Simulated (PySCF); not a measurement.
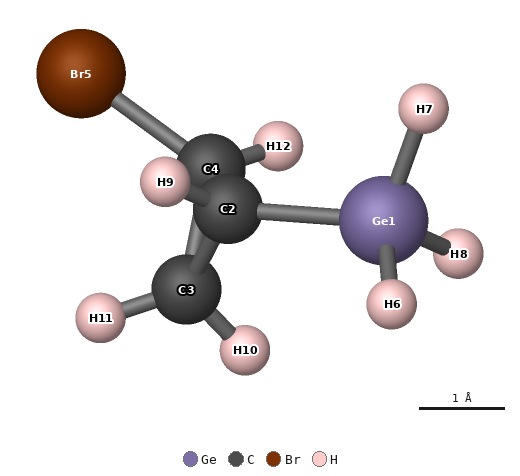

*The structure as given in the input (ball-and-stick view, seen at a tilt; atoms are numbered from 1 in the order of the input). Sticks mark near contacts.*

Geometry relaxation of C$_{3}$H$_{7}$BrGe

System: C$_{3}$H$_{7}$BrGe.
Method: PBE0-D3(BJ)/def2-SVP geometry optimisation, gas phase (PySCF 2.14.0).

It belongs to a series of runs on one base structure; here: constitutional isomer.

**Input file**
```
{"job": {"xc": "PBE0", "basis": "def2-SVP", "d3": "d3bj", "grid": 1, "shake": 0.01, "kind": "geom"}, "charge": 0, "multiplicity": 1}
Ge     1.794180    -0.197780     0.038490
C     -0.117460    -0.158280     0.550970
C     -1.180960    -0.636940    -0.422490
C     -1.003590     0.817470    -0.111240
Br    -2.417690     1.661420     0.932480
H      2.373770    -1.509560     0.279370
H      2.562530     0.848540     0.792390
H      1.883100     0.139480    -1.430460
H     -0.316030    -0.349750     1.618310
H     -0.852480    -0.967770    -1.386390
H     -2.023520    -1.172670    -0.015080
H     -0.662160     1.497560    -0.855380
```

The first line tells a small driver script what to run in PySCF; the rest is the geometry in Å.

Hardware: 1 CPU thread, shared host.

Launch command:
```bash
OMP_NUM_THREADS=1 python <driver script> task.json out
```

**Output**
```
step   0  E = -4768.29172541  max force = 0.030835
step   1  E = -4768.29733131  max force = 0.008410
step   2  E = -4768.29777729  max force = 0.002013
step   3  E = -4768.29779742  max force = 0.000680
step   4  E = -4768.29780138  max force = 0.000311
optimisation converged
```

**Trajectory as extended XYZ (Å, eV, eV/Å), 5 frames, from step=0 to step=4**
```
12
Properties=species:S:1:pos:R:3:forces:R:3 step=0 energy=-129751.82680
Ge    1.7942   -0.1978    0.0385   -1.4225   1.0101   0.0425
C    -0.1175   -0.1583    0.5510    0.7440  -0.3341   0.1782
C    -1.1810   -0.6369   -0.4225    0.6620   0.7078   0.6502
C    -1.0036    0.8175   -0.1112   -1.4642  -0.5707   0.8789
Br   -2.4177    1.6614    0.9325    0.3843  -0.0918  -0.2187
H     2.3738   -1.5096    0.2794    0.6527  -1.5856   0.3010
H     2.5625    0.8485    0.7924    0.3323   0.4874   0.4235
H     1.8831    0.1395   -1.4305   -0.0339   0.0873  -0.5922
H    -0.3160   -0.3498    1.6183    0.0248   0.0495  -0.2694
H    -0.8525   -0.9678   -1.3864    0.1813  -0.3013  -0.8373
H    -2.0235   -1.1727   -0.0151   -0.4832  -0.1106   0.1906
H    -0.6622    1.4976   -0.8554    0.4224   0.6519  -0.7472
12
Properties=species:S:1:pos:R:3:forces:R:3 step=1 energy=-129751.97934
Ge    1.9702   -0.4560   -0.0583    0.2211  -0.3240   0.0178
C     0.0856   -0.5507    0.4116   -0.0024   0.0447   0.0166
C    -0.9297   -1.1017   -0.5624   -0.0704  -0.1885  -0.0731
C    -0.9036    0.3509   -0.2582    0.2212   0.2801  -0.2334
Br   -2.3048    1.1368    0.7693   -0.1030   0.0423   0.0492
H     2.6200   -1.8611    0.1947   -0.1280   0.4325  -0.0839
H     2.7156    0.6232    0.7667   -0.1016  -0.1324  -0.0901
H     2.0571   -0.1120   -1.5683    0.0119  -0.0343   0.1537
H    -0.1224   -0.7601    1.4655    0.0117  -0.0098   0.0158
H    -0.5971   -1.4246   -1.5576   -0.0540   0.0424   0.0766
H    -1.7619   -1.6842   -0.1521    0.0857   0.0163  -0.0249
H    -0.5573    1.0561   -1.0292   -0.0922  -0.1693   0.1758
12
Properties=species:S:1:pos:R:3:forces:R:3 step=2 energy=-129751.99148
Ge    1.9717   -0.4644   -0.0591    0.0210  -0.1035   0.0091
C     0.0867   -0.5541    0.4104   -0.0363   0.0342   0.0022
C    -0.9336   -1.1028   -0.5607   -0.0159  -0.0149  -0.0132
C    -0.8996    0.3533   -0.2583    0.0475   0.0350  -0.0091
Br   -2.3100    1.1487    0.7627    0.0170  -0.0153  -0.0025
H     2.6338   -1.8377    0.1858   -0.0130   0.0679  -0.0117
H     2.7012    0.6094    0.7655   -0.0050   0.0153   0.0134
H     2.0661   -0.1162   -1.5575    0.0013   0.0047  -0.0078
H    -0.1189   -0.7641    1.4653    0.0015  -0.0026   0.0002
H    -0.6093   -1.4209   -1.5572   -0.0090  -0.0036   0.0028
H    -1.7615   -1.6851   -0.1477    0.0087  -0.0020   0.0036
H    -0.5548    1.0504   -1.0274   -0.0176  -0.0151   0.0130
12
Properties=species:S:1:pos:R:3:forces:R:3 step=3 energy=-129751.99202
Ge    1.9723   -0.4671   -0.0582   -0.0101  -0.0089  -0.0052
C     0.0858   -0.5564    0.4066    0.0015  -0.0034  -0.0228
C    -0.9381   -1.1038   -0.5622    0.0006   0.0029   0.0028
C    -0.8971    0.3532   -0.2623    0.0138  -0.0085   0.0350
Br   -2.2969    1.1508    0.7694   -0.0144   0.0088  -0.0025
H     2.6420   -1.8308    0.1872    0.0123  -0.0120   0.0040
H     2.6911    0.6110    0.7713   -0.0030   0.0105   0.0058
H     2.0715   -0.1157   -1.5558    0.0008   0.0036  -0.0055
H    -0.1200   -0.7647    1.4617   -0.0010   0.0036  -0.0015
H    -0.6194   -1.4251   -1.5592    0.0042  -0.0031  -0.0011
H    -1.7652   -1.6834   -0.1443   -0.0044   0.0017   0.0019
H    -0.5543    1.0484   -1.0324   -0.0002   0.0046  -0.0110
12
Properties=species:S:1:pos:R:3:forces:R:3 step=4 energy=-129751.99213
Ge    1.9731   -0.4689   -0.0588   -0.0066   0.0160  -0.0059
C     0.0865   -0.5583    0.4054   -0.0084  -0.0072   0.0018
C    -0.9400   -1.1038   -0.5613    0.0061   0.0021  -0.0028
C    -0.8957    0.3532   -0.2612    0.0003  -0.0051   0.0049
Br   -2.2974    1.1542    0.7663    0.0025   0.0006   0.0026
H     2.6479   -1.8300    0.1864    0.0069  -0.0148   0.0047
H     2.6864    0.6117    0.7733   -0.0028   0.0017  -0.0014
H     2.0733   -0.1147   -1.5561    0.0004  -0.0002   0.0012
H    -0.1186   -0.7662    1.4607    0.0009   0.0011   0.0025
H    -0.6229   -1.4267   -1.5584    0.0006   0.0012  -0.0020
H    -1.7680   -1.6814   -0.1422   -0.0019   0.0014   0.0031
H    -0.5528    1.0474   -1.0324    0.0022   0.0032  -0.0087
```

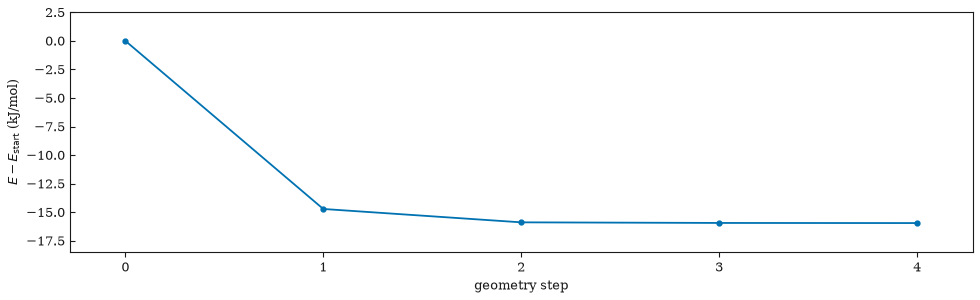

*Progress of the relaxation, step by step (steps are counted from 0).*

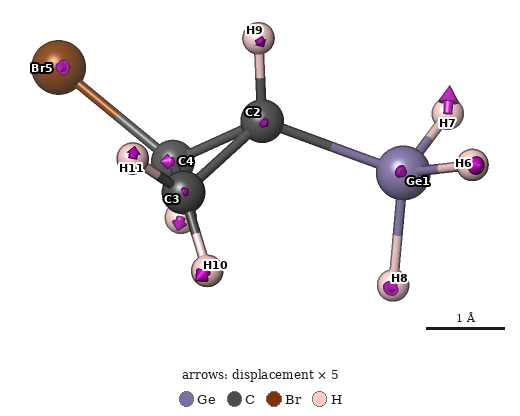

*The starting structure with the displacements as pink arrows, magnified 5 times (ball-and-stick view, seen at a tilt). The two geometries are laid on each other by the best rigid fit.*

The largest move after the best rigid fit is that of H7, 0.076 Å. Largest moves by element: H 0.076 Å, Br 0.044 Å, C 0.038 Å, Ge 0.030 Å. Among the contacts that change: Ge1–H6 1.454 → 1.539 Å, Ge1–H7 1.501 → 1.539 Å, C4–Br5 1.950 → 1.914 Å, Ge1–C2 1.980 → 1.945 Å. Among the angles that change: C3–C4–Br5 116.5° → 119.8°, C2–C4–H12 122.9° → 119.7°, C4–C3–H11 119.8° → 117.6°. The energy falls by 16.0 kJ/mol in 4 geometry steps. The largest force component goes from 1.6 to 0.016 eV/Å. (Atoms are counted from 1 in the order of the input.)

**Key numbers**

```csv
quantity,value
outcome,converged
total energy,−4768.297801 hartree
dipole moment,1.39 D
point group,C1
wall time,49 s
peak memory,0.55 GiB
```

Hardware used: one thread of Arm Neoverse V1. The machine was shared with other jobs.
